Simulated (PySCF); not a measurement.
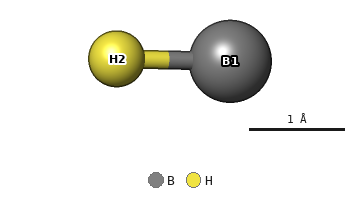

Figure 1. The input geometry (ball-and-stick view, seen at a tilt; atoms are numbered from 1 in the order of the input). Bond lengths as drawn: B–H 1.23 Å.

## Single-point calculation, with input and output: BH

BH (borane(1)), multiplicity 3, SMILES [BH], computed with FCI/def2-TZVPPD, ROHF (PySCF 2.14.0).

The run did not end well. The geometry is that of the parent species in another charge or spin state.

**Input (input.py)**
```python
from pyscf import gto, scf, mcscf

mol = gto.M(
    atom='''
B      0.000000     0.000000     0.000000
H      0.000000     0.000000     2.328898
''',
    max_memory=1860,
    unit='bohr',
    spin=2,
    verbose=3,
    basis='def2-tzvppd',
)

myscf = scf.ROHF(mol)
myscf.conv_tol = 1e-10
myscf.kernel()
if not myscf.converged:
    myscf = myscf.newton().run(myscf.mo_coeff, myscf.mo_occ)

cas = mcscf.CASCI(myscf, myscf.mo_coeff.shape[-1] - 1, (mol.nelec[0] - 1, mol.nelec[1] - 1))  # full CI above the frozen core
cas.fix_spin_(ss=2.0)
cas.kernel()
etot = cas.e_tot
print('E(%s) = %.9f' % ('FCI', etot))
```

Hardware: 1 thread of Intel Xeon (Granite Rapids), 16 GiB of memory available, shared host.

Run as:
```bash
OMP_NUM_THREADS=1 python input.py
```

**Output**
```
converged SCF energy = -25.1147481439805
```

**Outcome**

| quantity | value |
| --- | --- |
| outcome | stopped at the time limit |
| basis functions | 54 |
| wall time | 30 min |
| peak memory | 0.47 GiB |

**What went wrong**

The run was cut off by its time limit, so the output is incomplete.
